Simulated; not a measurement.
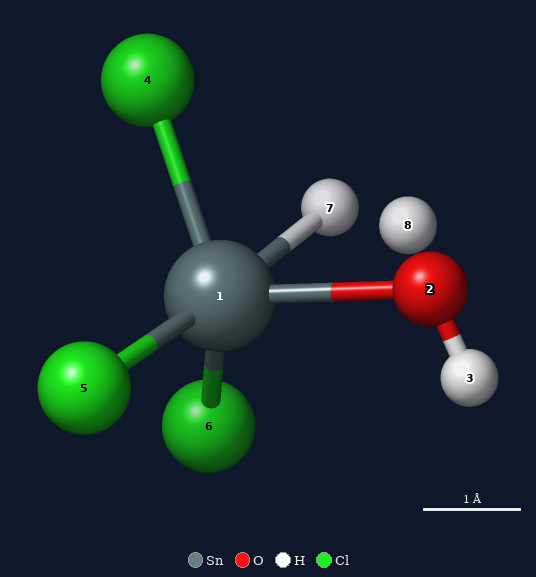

**Figure 1.** The input geometry (ball-and-stick view, seen at a tilt; atoms are numbered from 1 in the order of the input). Sticks mark near contacts.

# Geometry relaxation, with input and output: SnH3Cl3O

The run: geometry relaxation of SnH3Cl3O. Method and program: RKS PBE/def2-SVP.

The input holds or restrains some coordinates. It belongs to a series of runs on one base structure; here: pulled along the bonds that form and break, towards end A. Figures and captions count atoms from 1; the log counts them from 0 in places.

Log
```
The last accepted step is kept in [file] (removed where the run ends without a failure and the disk answers)
Engine: dft, x86_64-unknown-linux-gnu
Functional definition: PBE
  parameter kappa = 0.804
  parameter beta = 0.06672455060314922
  exchange = pbe_x(kappa = kappa, mu = beta*pi^2/3)
  correlation = pbe_c(beta = beta)
1193 factors; their error is unknown
mean field evaluation 1: about -45458.1281 eV, gradient 5.9e1 eV
mean field evaluation 2: about -45323.2559 eV, gradient 1.9e2 eV
mean field evaluation 4: about -45463.3845 eV, gradient 2.6e1 eV
mean field evaluation 8: about -45465.2435 eV, gradient 3.1e-1 eV
mean field evaluation 16: about -45465.1954 eV, gradient 3.2e-4 eV
mean field -45465.19544324 eV, -1670.8151151227 hartree, gradient 1.8e-5 eV, S^2 0.000000; 0 other end points of the search recorded, 0 dependent functions left out
the calculation of the forces begins
reference -45465.19547982 eV, -1670.8151164671 hartree; 42, 42 occupied and 67, 67 virtual orbitals, 1193 factors
relax step   1: F+E_penalty+E_count = -45465.19544324 eV  Δ(F+E_penalty+E_count) = +0.000e0 eV  max|allowed force component| = 2.986e0 eV/Å  E_restraint = 22.09302214 eV  max|allowed force component, restraints' pulls added| = 2.336e1 eV/Å  Δτ_max = 0.0000 Å  (30 SCF iters, accepted)
  distance Sn 0 - H 6 = 2.0400 Å
  distance H 7 - O 1 = 1.6185 Å
  distance Sn 0 - O 1 = 2.3100 Å
  distance H 7 - H 6 = 1.0964 Å
these checks for a lower state are left out or cut short: starts, cluster_reference, orbital_swaps, neighbouring_geometries, increment
1193 factors; their error is unknown
mean field -45465.88804034 eV, -1670.8405675965 hartree, gradient 1.0e-5 eV, S^2 0.000000; 0 other end points of the search recorded, 0 dependent functions left out
the calculation of the forces begins
reference -45465.88807730 eV, -1670.8405689548 hartree; 42, 42 occupied and 67, 67 virtual orbitals, 1193 factors
relax step   2: F+E_penalty+E_count = -45465.88804034 eV  Δ(F+E_penalty+E_count) = -6.926e-1 eV  max|allowed force component| = 2.220e0 eV/Å  E_restraint = 9.24389706 eV  max|allowed force component, restraints' pulls added| = 1.341e1 eV/Å  Δτ_max = 0.1949 Å  (35 SCF iters, accepted)
  distance Sn 0 - H 6 = 2.3430 Å
  distance H 7 - O 1 = 1.8377 Å
  distance Sn 0 - O 1 = 2.2270 Å
  distance H 7 - H 6 = 0.8835 Å
these checks for a lower state are left out or cut short: starts, cluster_reference, orbital_swaps, neighbouring_geometries, increment
1193 factors; their error is unknown
mean field evaluation 32: about -45466.1638 eV, gradient 4.4e-5 eV
mean field -45466.16381700 eV, -1670.8507022022 hartree, gradient 1.4e-5 eV, S^2 0.000000; 0 other end points of the search recorded, 0 dependent functions left out
the calculation of the forces begins
reference -45466.16385389 eV, -1670.8507035578 hartree; 42, 42 occupied and 67, 67 virtual orbitals, 1193 factors
relax step   3: F+E_penalty+E_count = -45466.16381700 eV  Δ(F+E_penalty+E_count) = -2.758e-1 eV  max|allowed force component| = 3.453e0 eV/Å  E_restraint = 1.98156912 eV  max|allowed force component, restraints' pulls added| = 7.650e0 eV/Å  Δτ_max = 0.1944 Å  (34 SCF iters, accepted)
  distance Sn 0 - H 6 = 2.6248 Å
  distance H 7 - O 1 = 2.1060 Å
  distance Sn 0 - O 1 = 2.0933 Å
  distance H 7 - H 6 = 0.7244 Å
these checks for a lower state are left out or cut short: starts, cluster_reference, orbital_swaps, neighbouring_geometries, increment
1193 factors; their error is unknown
mean field -45466.59970386 eV, -1670.8667207487 hartree, gradient 1.7e-5 eV, S^2 0.000000; 0 other end points of the search recorded, 0 dependent functions left out
the calculation of the forces begins
reference -45466.59974058 eV, -1670.8667220980 hartree; 42, 42 occupied and 67, 67 virtual orbitals, 1193 factors
relax step   4: F+E_penalty+E_count = -45466.59970386 eV  Δ(F+E_penalty+E_count) = -4.359e-1 eV  max|allowed force component| = 2.111e0 eV/Å  E_restraint = 0.25182813 eV  max|allowed force component, restraints' pulls added| = 2.627e0 eV/Å  Δτ_max = 0.1948 Å  (29 SCF iters, accepted)
  distance Sn 0 - H 6 = 2.8328 Å
  distance H 7 - O 1 = 2.2046 Å
  distance Sn 0 - O 1 = 1.9974 Å
  distance H 7 - H 6 = 0.7222 Å
these checks for a lower state are left out or cut short: starts, cluster_reference, orbital_swaps, neighbouring_geometries, increment
1193 factors; their error is unknown
mean field -45466.96809728 eV, -1670.8802589570 hartree, gradient 1.6e-5 eV, S^2 0.000000; 0 other end points of the search recorded, 0 dependent functions left out
the calculation of the forces begins
reference -45466.96813408 eV, -1670.8802603096 hartree; 42, 42 occupied and 67, 67 virtual orbitals, 1193 factors
relax step   5: F+E_penalty+E_count = -45466.96809728 eV  Δ(F+E_penalty+E_count) = -3.684e-1 eV  max|allowed force component| = 1.297e0 eV/Å  E_restraint = 0.07597788 eV  max|allowed force component, restraints' pulls added| = 7.738e-1 eV/Å  Δτ_max = 0.1977 Å  (32 SCF iters, accepted)
  distance Sn 0 - H 6 = 2.9471 Å
  distance H 7 - O 1 = 2.2390 Å
  distance Sn 0 - O 1 = 1.9719 Å
  distance H 7 - H 6 = 0.7235 Å
these checks for a lower state are left out or cut short: starts, cluster_reference, orbital_swaps, neighbouring_geometries, increment
1193 factors; their error is unknown
mean field -45466.99718833 eV, -1670.8813280336 hartree, gradient 2.0e-5 eV, S^2 0.000000; 0 other end points of the search recorded, 0 dependent functions left out
the calculation of the forces begins
reference -45466.99722516 eV, -1670.8813293871 hartree; 42, 42 occupied and 67, 67 virtual orbitals, 1193 factors
relax step   6: F+E_penalty+E_count = -45466.99718833 eV  Δ(F+E_penalty+E_count) = -2.909e-2 eV  max|allowed force component| = 1.337e0 eV/Å  E_restraint = 0.06191152 eV  max|allowed force component, restraints' pulls added| = 1.007e-1 eV/Å  Δτ_max = 0.1034 Å  (28 SCF iters, accepted)
  distance Sn 0 - H 6 = 2.9457 Å
  distance H 7 - O 1 = 2.2151 Å
  distance Sn 0 - O 1 = 1.9740 Å
  distance H 7 - H 6 = 0.7222 Å
1193 factors; their error is unknown
mean field evaluation 64: about -45466.9447 eV, gradient 5.9e0 eV
```

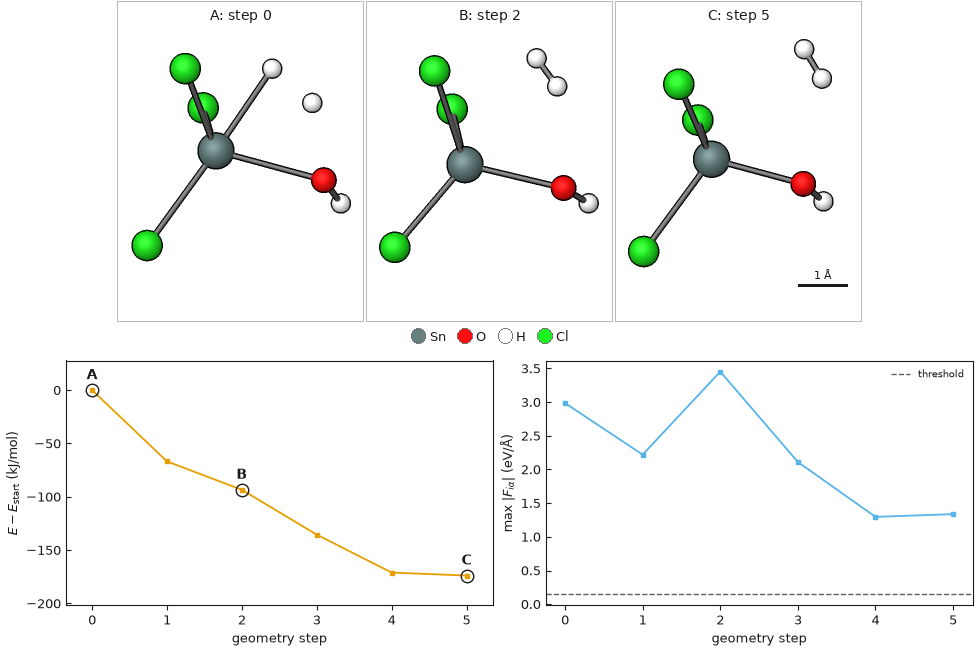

**Figure 2.** Frames of the restrained relaxation (ball-and-stick view, seen at a tilt) above the curves, on which the letters mark them (the first geometry is step 0 here and step 1 in the log).

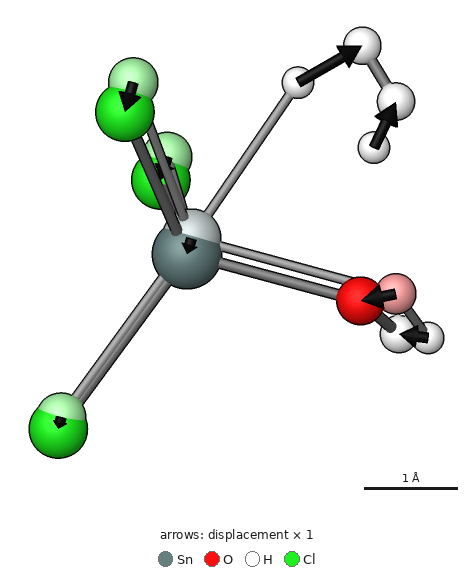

**Figure 3.** Start (faint) and end (solid) with the displacements as black arrows, at true length (ball-and-stick view, seen at a tilt). The two geometries are laid on each other by the best rigid fit. After 5 geometry steps the energy has fallen by 173.8 kJ/mol. Largest force component: 3 eV/Å at the start, 1.3 eV/Å at the end. The atom that moves furthest after the best rigid fit is H7 (0.80 Å). By element the largest moves are H 0.80 Å, O 0.39 Å, Cl 0.33 Å, Sn 0.18 Å. Among the contacts that change: Sn1–H7 2.040 → 2.946 Å, H7–H8 1.096 → 0.722 Å, Sn1–O2 2.310 → 1.974 Å, Sn1–Cl4 2.410 → 2.344 Å. New bonds form: H7–H8 (1.10 → 0.72 Å). Among the angles that change: Cl4–Sn1–Cl6 109.5° → 113.3°, Cl4–Sn1–Cl5 109.5° → 106.3°, O2–Sn1–Cl6 109.5° → 111.7°. (Atoms are counted from 1 in the order of the input.)

```
mean field -45466.99718833 eV, -1670.8813280336 hartree, gradient 2.0e-5 eV, S^2 0.000000; 1 other end points of the search recorded, 0 dependent functions left out
the calculation of the forces begins
reference -45466.99722516 eV, -1670.8813293871 hartree; 42, 42 occupied and 67, 67 virtual orbitals, 1193 factors
Total energy: -45466.99722516 eV, -1670.8813293871 hartree
Atom 0 at    -0.117728     0.142034     0.003390 Å, force    -0.038976     0.202730    -0.522005 eV/Å
Atom 1 at    -0.046909     0.168973     1.975928 Å, force    -0.007627     0.196189     0.421132 eV/Å
Atom 2 at    -0.865891    -0.213792     2.347795 Å, force    -0.100660    -0.012543     0.017358 eV/Å
Atom 3 at     2.076589     0.290766    -0.807693 Å, force    -0.068818    -0.049583     0.021754 eV/Å
Atom 4 at    -1.243024     2.059754    -0.774985 Å, force    -0.013261    -0.050643     0.032746 eV/Å
Atom 5 at    -1.282257    -1.739140    -0.800729 Å, force     0.038483     0.019038     0.007158 eV/Å
Atom 6 at     1.345240    -2.129441     1.176845 Å, force     0.723323    -1.263042    -1.315092 eV/Å
Atom 7 at     1.100979    -1.706555     1.708951 Å, force    -0.532463     0.957853     1.336949 eV/Å
Dipole moment:    -0.208872    -0.174979     0.253972 e Å
```

Trajectory as extended XYZ (Å, eV, eV/Å), 6 frames, from step=1 to step=6
```
8
Properties=species:S:1:pos:R:3:forces:R:3 step=1 energy=-45465.19544
Sn    0.0000    0.0000    0.0000    0.1229  -0.2869   1.1056
O     0.0000    0.0000    2.3100   -0.8433  -0.3152  -1.5582
H    -0.9095   -0.2814    2.6471    0.9708   0.3305  -0.4752
Cl    2.2726    0.0000   -0.8025   -0.4099   0.5986  -0.2316
Cl   -1.1351    1.9666   -0.8025    0.3117  -0.5536   0.3135
Cl   -1.1351   -1.9666   -0.8025   -0.1554   0.6250  -0.0569
H     1.0647   -1.6168    0.6433   -0.2786   0.3640   2.9855
H     0.8094   -1.2292    1.6366    0.2818  -0.7625  -2.0828
8
Properties=species:S:1:pos:R:3:forces:R:3 step=2 energy=-45465.88804
Sn   -0.0806    0.1213    0.0309    1.1960  -2.2202   1.4869
O    -0.0516    0.0740    2.2572   -0.7644   0.2062  -1.4725
H    -0.9065   -0.2796    2.6446    0.6095   0.3871  -0.6733
Cl    2.2621    0.0069   -0.8025   -1.2703   0.4891   0.2595
Cl   -1.1373    1.9700   -0.8025   -0.4435   0.7852  -0.2793
Cl   -1.1349   -1.9554   -0.8011    0.2311   1.1622   0.2658
H     1.1405   -1.7324    0.7806   -0.3910   0.5610   2.0559
H     0.8754   -1.3323    1.5223    0.8327  -1.3705  -1.6429
8
Properties=species:S:1:pos:R:3:forces:R:3 step=3 energy=-45466.16382
Sn   -0.1564    0.2220    0.0792    1.8995  -3.4529   0.9498
O    -0.1173    0.1669    2.1714   -0.6782   0.1440  -0.6292
H    -0.9004   -0.2699    2.6243    0.6479   0.4273  -0.9083
Cl    2.2210    0.0153   -0.7879   -1.5877   0.5280   0.5078
Cl   -1.1571    2.0049   -0.8166   -0.8928   1.6048  -0.6931
Cl   -1.1241   -1.9230   -0.7900    0.2787   1.3725   0.4341
H     1.2232   -1.8587    0.8895    0.7217  -1.1497  -1.2405
H     0.9781   -1.4849    1.4596   -0.3890   0.5260   1.5794
8
Properties=species:S:1:pos:R:3:forces:R:3 step=4 energy=-45466.59970
Sn   -0.1802    0.2310    0.0921    1.3065  -2.1109  -0.5118
O    -0.1411    0.2068    2.0890   -0.5465   0.0271   0.5405
H    -0.8835   -0.2589    2.5709    0.5667   0.3904  -0.8224
Cl    2.1373    0.0491   -0.7592   -1.2177   0.4653   0.4183
Cl   -1.1883    2.0611   -0.8367   -0.4248   0.7426  -0.2659
Cl   -1.1194   -1.8552   -0.7690    0.0825   0.9480   0.3089
H     1.3188   -2.0033    0.9784    0.7799  -1.2405  -1.1226
H     1.0232   -1.5579    1.4640   -0.5467   0.7782   1.4551
8
Properties=species:S:1:pos:R:3:forces:R:3 step=5 energy=-45466.96810
Sn   -0.1533    0.1761    0.0292    0.0102  -0.2234  -0.3924
O    -0.0924    0.1976    2.0000   -0.4767  -0.0438   0.8363
H    -0.8588   -0.2521    2.4436    0.4351   0.2973  -0.4953
Cl    2.0430    0.2062   -0.7614    0.1088   0.0882  -0.0391
Cl   -1.2029    2.0758   -0.8327   -0.1521   0.1543  -0.0140
Cl   -1.2197   -1.7584   -0.7782   -0.1065   0.0339  -0.0111
H     1.3684   -2.1033    1.1128    0.7611  -1.2080  -1.1812
H     1.0827   -1.6692    1.6162   -0.5800   0.9016   1.2969
8
Properties=species:S:1:pos:R:3:forces:R:3 step=6 energy=-45466.99719
Sn   -0.1177    0.1420    0.0034   -0.0390   0.2027  -0.5220
O    -0.0469    0.1690    1.9759   -0.0076   0.1962   0.4211
H    -0.8659   -0.2138    2.3478   -0.1007  -0.0125   0.0174
Cl    2.0766    0.2908   -0.8077   -0.0688  -0.0496   0.0218
Cl   -1.2430    2.0598   -0.7750   -0.0133  -0.0506   0.0327
Cl   -1.2823   -1.7391   -0.8007    0.0385   0.0190   0.0072
H     1.3452   -2.1294    1.1768    0.7233  -1.2630  -1.3151
H     1.1010   -1.7066    1.7090   -0.5325   0.9579   1.3369
```

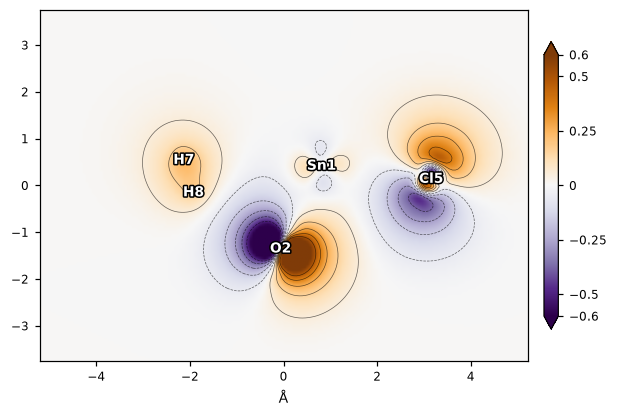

**Figure 4.** The HOMO on the plane of atoms O2, Sn1 and Cl5 (values in Å⁻³ᐟ²; the overall sign is arbitrary). Its energy is −7.70 eV.

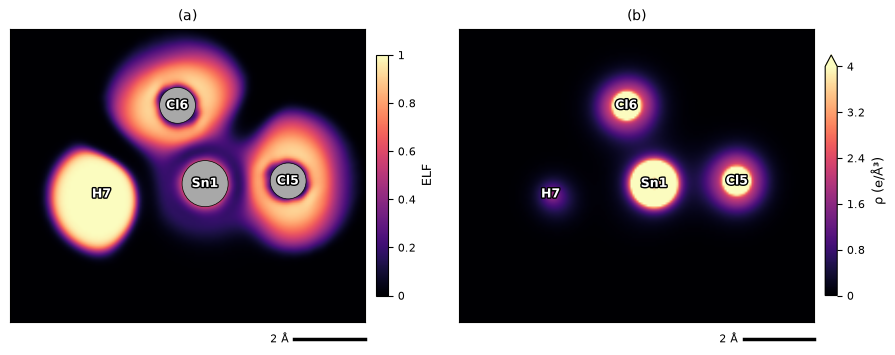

**Figure 5.** (a) ELF; (b) electron density on the plane of atoms Cl5, Sn1 and Cl6. Grey discs, where drawn, cover atomic cores. Sn–Cl (2.36 Å): ρ is about 0.53 e/Å³ halfway; the ELF peaks at about 0.80 in the valence shell of Cl, 0.8 Å from its nucleus, and drops to about 0.15 between the two atoms.

This output came from the following input.

Input
```yaml
crystal:
  periodic: [false, false, false]
  atoms:
    - { symbol: Sn, position_ang: [0.0, 0.0, 0.0] }
    - { symbol: O, position_ang: [0.0, 0.0, 2.31] }
    - { symbol: H, position_ang: [-0.9095, -0.2814, 2.6471] }
    - { symbol: Cl, position_ang: [2.2726, 0.0, -0.8025] }
    - { symbol: Cl, position_ang: [-1.1351, 1.9666, -0.8025] }
    - { symbol: Cl, position_ang: [-1.1351, -1.9666, -0.8025] }
    - { symbol: H, position_ang: [1.0647, -1.6168, 0.6433] }
    - { symbol: H, position_ang: [0.8094, -1.2292, 1.6366] }
basis:
  gaussian: { orbitals: def2-SVP }
hamiltonian:
  xc: pbe
relax:
  f_tol: 0.15
  max_steps: 25
  restrain:
    - { distance: [0, 6], at: 2.94, k: 30.0 }
    - { distance: [7, 1], at: 2.21, k: 30.0 }
    - { distance: [0, 1], at: 1.96, k: 30.0 }
    - { distance: [7, 6], at: 0.66, k: 30.0 }
output:
  orbitals: {}
```

Launch command:
```bash
dft run input.yaml --threads 4 --pin off --max-ram 5120MiB --backend cpu --events-out ev --progress --plain --runs-dir out
```

Summary

```tsv
quantity	value
outcome	converged under the restraints of the input
total energy	−45466.9972 eV
mean-field energy	−45466.9972 eV
largest force (length of the vector) at the end, held atoms and coordinates included	1.962 eV/Å
hardware	4 threads of Intel Xeon (Granite Rapids), 32 GiB of memory available, shared host
wall time	4.6 s (CPU time 16 s)
peak memory	0.19 GiB
```
